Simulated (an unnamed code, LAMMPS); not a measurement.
# Glassy 82SiO2-11Al2O3-4ZnO-4MgO (mol %) (88 atoms): a short ab initio trajectory, part 3 of 3

How do the atoms of glassy 82SiO2-11Al2O3-4ZnO-4MgO (mol %) (88 atoms) move, and what local order do they keep?

unnamed code; Kohn-Sham DFT, PBE, PAW (set soft_2), plane waves.

The cell: 23 Si, 6 Al, 1 Zn, 1 Mg and 57 O. The quench rate of 6 K/ps far exceeds what a furnace or splat quench reaches. The starting topology of bonds comes from the classical model. The Brillouin zone is sampled at Γ only, in a cell whose shortest periodic width is 11 Å.

So far, density (g/cm³): step 5 (local order late in the run) 2.58.

**6. Single point at the last frame**

The last frame is solved once more, with the analyses that the dynamics left out.

Input file input.yaml:

```yaml
crystal:
  lattice:
    - [10.52212, 0.0, 0.0]
    - [0.0, 10.52212, 0.0]
    - [0.0, 0.0, 10.52212]
  atoms:
    - { symbol: Si, position: [0.99705, 0.30223, 0.9571] }
    - { symbol: Si, position: [0.75153, 0.45306, 0.88363] }
    - { symbol: Si, position: [0.02924, 0.26998, 0.66829] }
    - { symbol: Si, position: [0.72333, 0.75456, 0.86106] }
    - { symbol: Si, position: [0.76788, 0.35448, 0.31028] }
    - { symbol: Si, position: [0.16121, 0.50585, 0.1143] }
    - { symbol: Si, position: [0.3501, 0.66072, 0.94611] }
    - { symbol: Si, position: [0.94976, 0.86304, 0.71388] }
    - { symbol: Si, position: [0.24857, 0.33964, 0.32971] }
    - { symbol: Si, position: [0.13774, 0.50418, 0.56021] }
    - { symbol: Si, position: [0.84076, 0.07892, 0.37171] }
    - { symbol: Si, position: [0.92602, 0.68653, 0.49239] }
    - { symbol: Si, position: [0.66234, 0.58849, 0.47841] }
    - { symbol: Si, position: [0.54876, 0.83486, 0.63119] }
    - { symbol: Si, position: [0.23989, 0.07243, 0.59336] }
    - { symbol: Si, position: [0.19594, 0.87832, 0.82499] }
    - { symbol: Si, position: [0.55928, 0.40047, 0.09834] }
    - { symbol: Si, position: [0.49856, 0.65602, 0.23501] }
    - { symbol: Si, position: [0.92899, 0.60787, 0.23483] }
    - { symbol: Si, position: [0.13883, 0.05936, 0.04639] }
    - { symbol: Si, position: [0.4261, 0.15654, 0.00185] }
    - { symbol: Si, position: [0.13951, 0.0622, 0.33815] }
    - { symbol: Si, position: [0.81853, 0.09704, 0.65787] }
    - { symbol: Al, position: [0.54241, 0.13074, 0.71396] }
    - { symbol: Al, position: [0.46864, 0.20381, 0.46359] }
    - { symbol: Al, position: [0.70955, 0.35624, 0.60439] }
    - { symbol: Al, position: [0.52322, 0.86592, 0.06816] }
    - { symbol: Al, position: [0.5992, 0.9293, 0.37259] }
    - { symbol: Al, position: [0.42717, 0.60208, 0.68792] }
    - { symbol: Zn, position: [0.78918, 0.84061, 0.16517] }
    - { symbol: Mg, position: [0.28816, 0.70855, 0.476] }
    - { symbol: O, position: [0.90801, 0.72958, 0.34647] }
    - { symbol: O, position: [0.35651, 0.68177, 0.31215] }
    - { symbol: O, position: [0.45427, 0.28461, 0.07223] }
    - { symbol: O, position: [0.07883, 0.59592, 0.21046] }
    - { symbol: O, position: [0.88247, 0.23696, 0.61853] }
    - { symbol: O, position: [0.14381, 0.93884, 0.95439] }
    - { symbol: O, position: [0.86976, 0.47878, 0.28069] }
    - { symbol: O, position: [0.03858, 0.42058, 0.64463] }
    - { symbol: O, position: [0.07082, 0.64286, 0.51143] }
    - { symbol: O, position: [0.6178, 0.74816, 0.74699] }
    - { symbol: O, position: [0.84183, 0.8271, 0.80831] }
    - { symbol: O, position: [0.37786, 0.13891, 0.59588] }
    - { symbol: O, position: [0.56661, 0.5506, 0.58724] }
    - { symbol: O, position: [0.57173, 0.80771, 0.23776] }
    - { symbol: O, position: [0.14181, 0.99698, 0.19397] }
    - { symbol: O, position: [0.41367, 0.74899, 0.60594] }
    - { symbol: O, position: [0.38688, 0.33043, 0.39048] }
    - { symbol: O, position: [0.94235, 0.01461, 0.70867] }
    - { symbol: O, position: [0.18855, 0.20313, 0.31329] }
    - { symbol: O, position: [0.77968, 0.06754, 0.5175] }
    - { symbol: O, position: [0.05457, 0.2564, 0.8208] }
    - { symbol: O, position: [0.85477, 0.36218, 0.95266] }
    - { symbol: O, position: [0.53527, 0.08549, 0.37169] }
    - { symbol: O, position: [0.62977, 0.61738, 0.33674] }
    - { symbol: O, position: [0.57255, 0.26541, 0.59984] }
    - { symbol: O, position: [0.71491, 0.11081, 0.76494] }
    - { symbol: O, position: [0.6266, 0.8158, 0.49579] }
    - { symbol: O, position: [0.76223, 0.97361, 0.27528] }
    - { symbol: O, position: [0.67484, 0.83796, 0.98805] }
    - { symbol: O, position: [0.00861, 0.15982, 0.0462] }
    - { symbol: O, position: [0.13439, 0.18588, 0.59568] }
    - { symbol: O, position: [0.77442, 0.60824, 0.88722] }
    - { symbol: O, position: [0.92804, 0.83001, 0.56596] }
    - { symbol: O, position: [0.08243, 0.39803, 0.03879] }
    - { symbol: O, position: [0.22051, 0.98586, 0.45728] }
    - { symbol: O, position: [0.72487, 0.40587, 0.4485] }
    - { symbol: O, position: [0.49029, 0.52533, 0.15822] }
    - { symbol: O, position: [0.26757, 0.55352, 0.62505] }
    - { symbol: O, position: [0.4578, 0.15277, 0.85203] }
    - { symbol: O, position: [0.80144, 0.60518, 0.5311] }
    - { symbol: O, position: [0.24923, 0.58542, 0.01793] }
    - { symbol: O, position: [0.47171, 0.02049, 0.06099] }
    - { symbol: O, position: [0.25565, 0.42841, 0.20436] }
    - { symbol: O, position: [0.83827, 0.22328, 0.31245] }
    - { symbol: O, position: [0.24341, 0.97243, 0.70805] }
    - { symbol: O, position: [0.99616, 0.04414, 0.38677] }
    - { symbol: O, position: [0.52504, 0.97522, 0.67469] }
    - { symbol: O, position: [0.3027, 0.78431, 0.86749] }
    - { symbol: O, position: [0.15394, 0.42782, 0.42392] }
    - { symbol: O, position: [0.77031, 0.41553, 0.74193] }
    - { symbol: O, position: [0.25615, 0.15029, 0.01987] }
    - { symbol: O, position: [0.85608, 0.68892, 0.12032] }
    - { symbol: O, position: [0.62009, 0.42333, 0.95658] }
    - { symbol: O, position: [0.42554, 0.58108, 0.8404] }
    - { symbol: O, position: [0.42513, 0.73259, 0.06631] }
    - { symbol: O, position: [0.07962, 0.8008, 0.74819] }
    - { symbol: O, position: [0.67333, 0.33909, 0.18947] }
kpoints:
  mp_grid: { grid: [1, 1, 1] }
hamiltonian:
  xc: pbe
scf:
  occupations: { method: gaussian, width: 0.025 }
output:
  forces: true
  stress: true
  populations: intrinsic
  dos:
    method: { smearing: { sigma: 0.1 } }
    de: 0.1
    projected: { site_lists: { Al: [Al], Mg: [Mg], O: [O], Si: [Si], Zn: [Zn] } }
  eigenvalues: true
  write_density: true
  write_potential: true
  volumetric_format: npy
  elf: true
```

Started as:

```bash
> dft run input.yaml --threads 4 --pin off --max-ram 8192MiB --backend cpu --events-out ev --progress --plain --runs-dir out
```

Numbers of over 12 decimals in the logs are rounded to 6 here.

The program printed:

```text
[...]
Crystal: 88 atoms, lattice volume = 1164.957 Å³
Basis set: ecut = 420 eV, 22887 PW (Γ), exchange–correlation on 144×144×144 points (8 copies of the dense FFT grid, shifted against one another)
Bands: 325, of which v1, the nominal top of the filled ones, is band 237 counted from 1 (236 counted from 0)
Symmetry: 1 space group operations
[...]
k-points: 1
[...]
SCF iter   1: F=—  HF=-55521.893974 eV  |F-HF|=—  |Δ(HF+E_count)|=         —  Δρ=2.17e-3  dr2=7.74e-2  ethr=1.77e-3  ⟨swp⟩=6.0  Hψ=1539  notcnv=0  defer=37
[...]
SCF iter   9: F=-55521.897531 eV  HF=-55521.897531 eV  |F-HF|=1.26e-8  |Δ(HF+E_count)|=   2.10e-7  Δρ=2.46e-6  dr2=7.51e-8  ethr=2.11e-11  ⟨swp⟩=18.0  Hψ=2901  notcnv=0
SCF 1 converged in 9 iterations: F = -55521.897531 eV  dr2 = 7.51e-8
[...]
SCF converged after 9 iterations
Free energy (F): -55521.897531 eV
[...]
Internal energy: -55521.897531 eV  (E = F + TS)
E sigma→0 (E₀):  -55521.897531 eV
Fermi energy:    5.093195 eV
[...]
--- Forces (eV/Å), atoms counted from 1 ---
  atom   1  Si    -0.07920104    -2.79526667     1.90802890
  atom   2  Si     0.28051728     1.51923298     1.11017739
  atom   3  Si    -0.23609048    -0.07554628     1.18196144
  atom   4  Si    -0.70968351    -1.51019427     1.59540455
  atom   5  Si     1.03727981     3.24390934    -2.33001337
  atom   6  Si     0.26747960    -0.49787430     0.55739532
  atom   7  Si     2.10449909     1.74895096    -0.22540619
  atom   8  Si    -0.85523984     0.60422350    -1.88614054
  atom   9  Si     0.22641987     2.91263111     0.79373198
  atom  10  Si     0.15355202    -0.79530654    -1.49784866
  atom  11  Si     1.61774637    -1.30614607    -0.63922324
  atom  12  Si    -0.78791121     4.37292423     0.15004571
  atom  13  Si    -1.02757971    -0.41519571    -0.60733835
  atom  14  Si    -0.39772055    -0.89236489     0.65881781
[...]
atom  87  O      2.87902990    -0.52504037     1.95921194
  atom  88  O     -1.01210948     0.94516303     0.40290338
  max |Σ_I F_I| component: 8.60e-5 eV/Å
--- Stress (GPa, compression-positive) ---
        2.132740       1.939287      -0.311900
        1.939292       2.088238      -0.558355
       -0.311905      -0.558344       1.734532
  P = ⅓ Tr σ = 1.9852 GPa (19.852 kbar)
--- Band table (eV) ---
[...]
--- intrinsic populations: 88 sites ---
  site symbol       q [e]
     0     Si      2.2462
     1     Si      2.2329
     2     Si      2.2342
[...]
87      O      6.8545
  spilling = 0.000000 (of n_electrons = 474.000000)
```

It took 15 s on 4 threads of Intel Xeon Platinum 8375C at 2.90GHz (Ice Lake), shared host; peak memory 1.5 GiB; 53 s of CPU time.

Numbers from this run:

```
free energy                                      : -55521.8975 eV
free energy per atom                             : -630.9307 eV/atom
SCF cycles                                       : 9
pressure                                         : 1.985 GPa
r.m.s. force component                           : 1.31 eV/Å
longest force                                    : 5.084 eV/Å
Fermi energy                                     : 5.093 eV
gap (highest filled to lowest empty level) : 3.597 eV
```

Neighbours are counted within 2.16 Å (O-Si), 2.38 Å (O-Al), 2.42 Å (O-Mg), 2.43 Å (O-Zn), the cutoffs taken from the dynamics.

Length of the force by element and coordination:

| element | coordination | atoms | mean length of the force (eV/Å) | spread | least | most |
| --- | --- | --- | --- | --- | --- | --- |
| Al | all | 6 | 1.88 | 0.925 | 1.16 | 3.87 |
| Al | 4 | 5 | 2.00 | 0.973 | 1.16 | 3.87 |
| Al | 5 | 1 | 1.31 | 0 | 1.31 | 1.31 |
| Mg | all | 1 | 0.609 | 0 | 0.609 | 0.609 |
| O | all | 57 | 1.75 | 0.914 | 0.301 | 4.60 |
| O | 2 | 46 | 1.79 | 0.950 | 0.301 | 4.60 |
| O | 3 | 11 | 1.59 | 0.725 | 0.800 | 3.21 |
| Si | all | 23 | 2.69 | 1.26 | 0.794 | 5.08 |
| Si | 4 | 22 | 2.58 | 1.18 | 0.794 | 4.93 |
| Si | 5 | 1 | 5.08 | 0 | 5.08 | 5.08 |
| Zn | all | 1 | 0.846 | 0 | 0.846 | 0.846 |

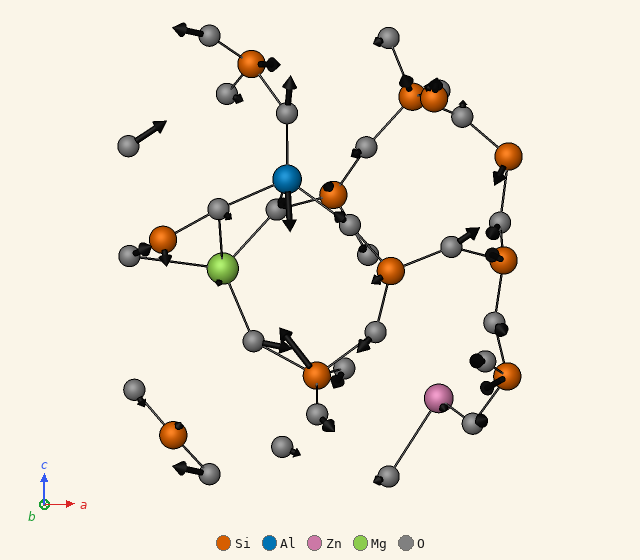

Forces as arrows; the longest in the cell is 5.08 eV/Å. Drawn is a stretch of 9 Å of the 11 Å that the cell measures along a and a slice 4 Å thick, seen along the normal of the ac plane. Bonds to atoms that aren't drawn are left out.

Intrinsic-atomic-orbital charges by element and coordination:

| element | coordination | atoms | mean charge (e) | spread | least | most |
| --- | --- | --- | --- | --- | --- | --- |
| Al | all | 6 | 1.35 | 0.0204 | 1.32 | 1.38 |
| Al | 4 | 5 | 1.35 | 0.0222 | 1.32 | 1.38 |
| Al | 5 | 1 | 1.34 | 0 | 1.34 | 1.34 |
| Mg | all | 1 | 1.68 | 0 | 1.68 | 1.68 |
| O | all | 57 | -0.899 | 0.0494 | -1.13 | -0.845 |
| O | 2 | 46 | -0.894 | 0.048 | -1.13 | -0.845 |
| O | 3 | 11 | -0.919 | 0.0498 | -1.04 | -0.851 |
| Si | all | 23 | 1.74 | 0.0362 | 1.66 | 1.79 |
| Si | 4 | 22 | 1.74 | 0.0326 | 1.67 | 1.79 |
| Si | 5 | 1 | 1.66 | 0 | 1.66 | 1.66 |
| Zn | all | 1 | 1.50 | 0 | 1.50 | 1.50 |

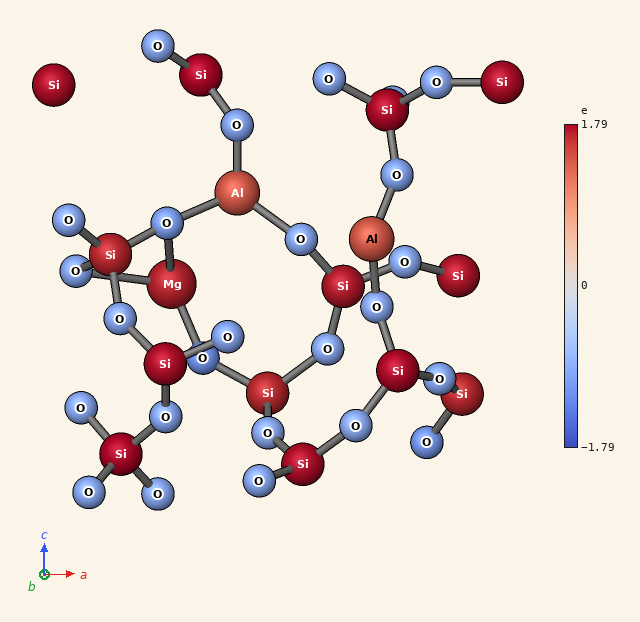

Atoms coloured by intrinsic-atomic-orbital charge. Drawn is a slice 5 Å thick, seen along the normal of the ac plane. Bonds to atoms that aren't drawn are left out.

States in the cell by windows of 1 eV, zero at the Fermi level; the larger projections on atomic orbitals stand beside the total:

| from (eV) | to (eV) | total | O p | Si p |
| --- | --- | --- | --- | --- |
| -18 | -17 | 2.0 | 0.0 | 0.2 |
| -17 | -12 | 0.0 | 0.0 | 0.0 |
| -12 | -11 | 11.2 | 7.5 | 0.4 |
| -11 | -10 | 11.1 | 7.6 | 0.8 |
| -10 | -9 | 17.1 | 12.2 | 1.9 |
| -9 | -8 | 28.0 | 20.8 | 4.2 |
| -8 | -7 | 31.5 | 22.8 | 4.1 |
| -7 | -6 | 39.5 | 27.8 | 3.4 |
| -6 | -5 | 55.0 | 47.1 | 2.9 |
| -5 | -4 | 60.4 | 55.4 | 1.8 |
| -4 | -3 | 62.1 | 58.3 | 1.1 |
| -3 | -2 | 30.9 | 29.4 | 0.4 |
| -2 | -1 | 5.1 | 4.8 | 0.1 |
| -1 | 1 | 0.0 | 0.0 | 0.0 |
| 1 | 2 | 2.0 | 0.1 | 0.1 |
| 2 | 3 | 0.5 | 0.1 | 0.1 |
| 3 | 4 | 9.4 | 1.3 | 1.4 |
| 4 | 5 | 16.0 | 2.2 | 4.1 |

Between -26 and -18 eV lie 112 more states.

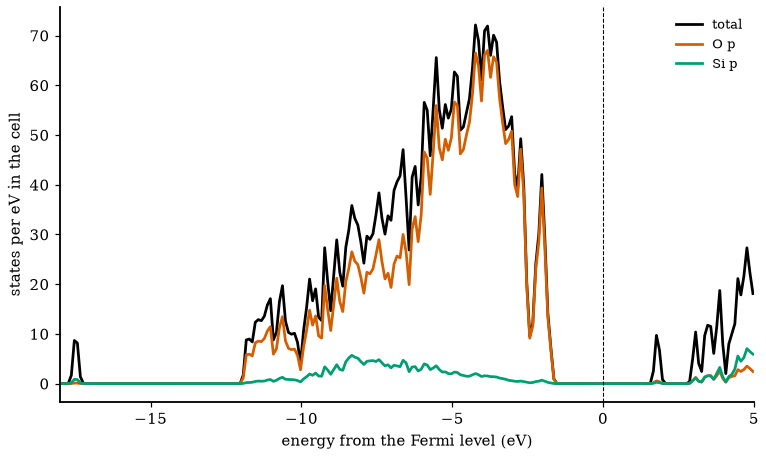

Total and projected density of states, with the broadening of the input.

The levels nearest the highest filled one (over half full), pooled over k-points and spins:

| level less the highest filled one (eV) | occupation |
| --- | --- |
| -0.314 | 2 |
| -0.261 | 2 |
| -0.211 | 2 |
| -0.188 | 2 |
| -0.162 | 2 |
| 0 | 2 |
| 3.60 | 0 |
| 4.86 | 0 |
| 5.20 | 0 |
| 5.37 | 0 |
| 5.62 | 0 |
| 5.69 | 0 |

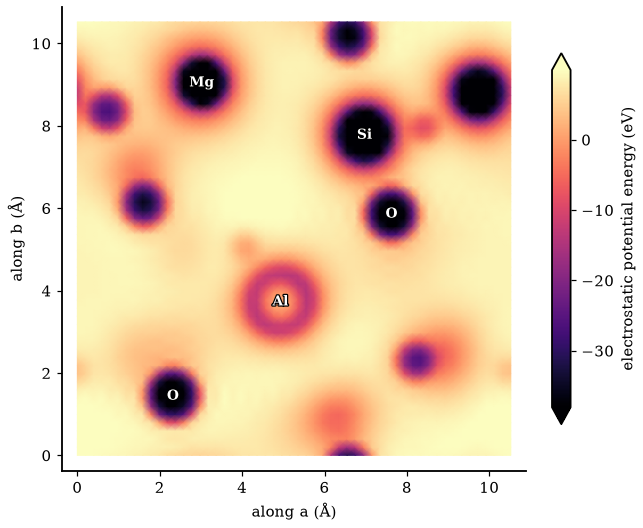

Electrostatic potential energy in the ab plane at fractional z = 0.464, with atoms of Si and Al and Mg and O within 0.2 Å of it. With pseudopotentials it is smooth inside the atoms' cores, unlike the true potential. The map starts off the cell's origin, so that atoms lie inside it.

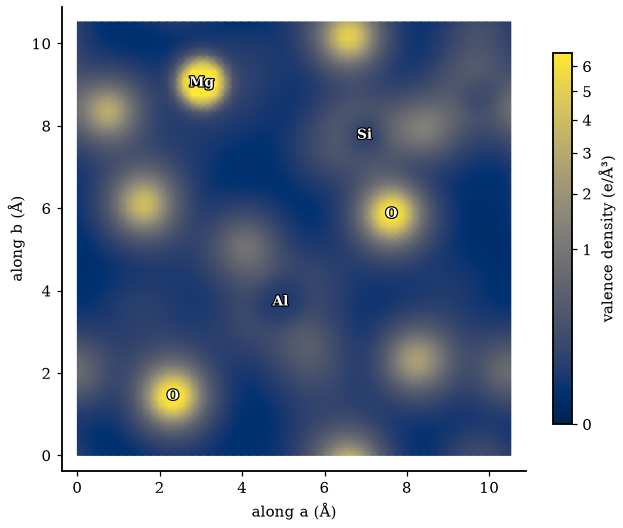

Valence density in the ab plane at fractional z = 0.464, with atoms of Si and Al and Mg and O within 0.2 Å of it. It is the smooth field of the valence electrons, not physical close to the nuclei. The map starts off the cell's origin, so that atoms lie inside it. The colour scale is stretched toward low values.

Mean intrinsic-atomic-orbital charges: Al +1.35, Mg +1.68, O -0.90, Si +1.74, Zn +1.50 e.

The surroundings of O67, which has 3 bonded neighbours where the commonest count for O is 2, nearest first, numbered as they follow in the input and with coordinates relative to it.

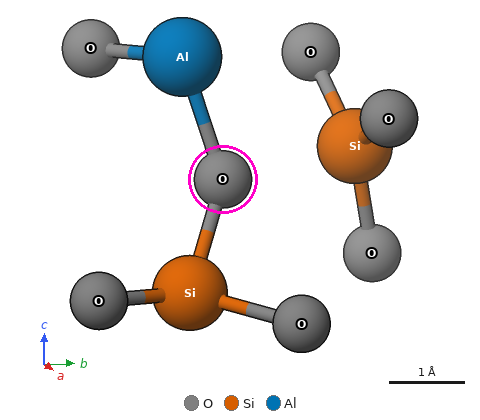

The atoms of the table, within 2.7 Å (arrows a, b, c point along x, y, z); some may hide others; the central atom is ringed.

| atom | x | y | z | distance (Å) | bonds | intrinsic-atomic-orbital charge (e) | Fx | Fy | Fz (eV/Å) |
| --- | --- | --- | --- | --- | --- | --- | --- | --- | --- |
| O67 | 0.00 | 0.00 | 0.00 | 0.00 | 3 | -0.88 | -1.23 | 0.03 | 0.13 |
| Si5 | 0.45 | -0.54 | -1.45 | 1.62 | 4 | 1.77 | 1.04 | 3.24 | -2.33 |
| Al26 | -0.16 | -0.52 | 1.64 | 1.73 | 4 | 1.37 | 0.17 | -0.43 | 1.46 |
| Si13 | -0.66 | 1.92 | 0.31 | 2.06 | 4 | 1.72 | -1.03 | -0.42 | -0.61 |
| O71 | 0.81 | 2.10 | 0.87 | 2.41 | 2 | -0.86 | 2.06 | 0.59 | 1.32 |
| O38 | 1.52 | 0.77 | -1.77 | 2.46 | 2 | -0.89 | -1.10 | -2.79 | 0.29 |
| O75 | 1.19 | -1.92 | -1.43 | 2.68 | 2 | -0.85 | 0.65 | -2.02 | 1.02 |
| O44 | -1.67 | 1.52 | 1.46 | 2.69 | 2 | -0.87 | -1.07 | -0.84 | 0.89 |
| O56 | -1.60 | -1.48 | 1.59 | 2.70 | 3 | -0.92 | -0.04 | -1.19 | -0.38 |
| O55 | -1.00 | 2.23 | -1.18 | 2.71 | 2 | -0.86 | -1.30 | -0.76 | -1.31 |

The column of bonds counts only the pairs O-Si within 2.16 Å, O-Al within 2.38 Å, O-Mg within 2.42 Å, O-Zn within 2.43 Å; other neighbours, such as metal atoms beside each other in a compound, aren't counted, and periodic images can show an atom twice.

**7. Summary of results**

| Item | Value |
| --- | --- |
| mean temperature, second half | 580.7 K |
| temperature swing, second half | 39.62 K |
| free energy per atom | -630.9307 eV/atom |
| pressure | 1.985 GPa |
| r.m.s. force component | 1.31 eV/Å |
| gap (highest filled to lowest empty level) | 3.597 eV |
| wall time of the 3 DFT runs | 36 min |

Over the second half of 330 fs the temperature averages 581 K with swings of 40 K r.m.s. The count of bonds goes from 123 in the first frame to 125 in the last, by one set of cutoffs: 2 pairs passed out of them and 4 came within. The run spans 0.33 ps, too short for its means to be equilibrium values. With the cutoffs above, 83 % of Al atoms have 4, all Mg atoms have 4, 81 % of O atoms have 2 and 96 % of Si atoms have 4 bonded neighbours. Counting bonds to Si and Al alone, not to Zn, 86 % of the oxygens join two of these atoms and 4 % one; 10 % join three. Between filled and empty levels lie 3.60 eV (at Γ alone); a semilocal functional tends to put such gaps too low. In a disordered cell it changes from sample to sample, and tail or defect levels can set it.

**Limits.** The network of bonds at the start is that of the classical potential that made the cell; in DFT 2 of its 123 bonded pairs passed out of the cutoffs and 4 came within them. The pressure of 2.0 GPa is that of one thermal frame at a volume set beforehand, without the kinetic term.

[Logs are printed without paths, hosts, clocks, repeated set-up lines and the standing remarks that a program may print on its own settings, such as how far it seeks lower states.]

[Hosts, paths, dates, database ids (printed as entryN), source tags and the programs' standing remarks are cut or masked in the printed files.]
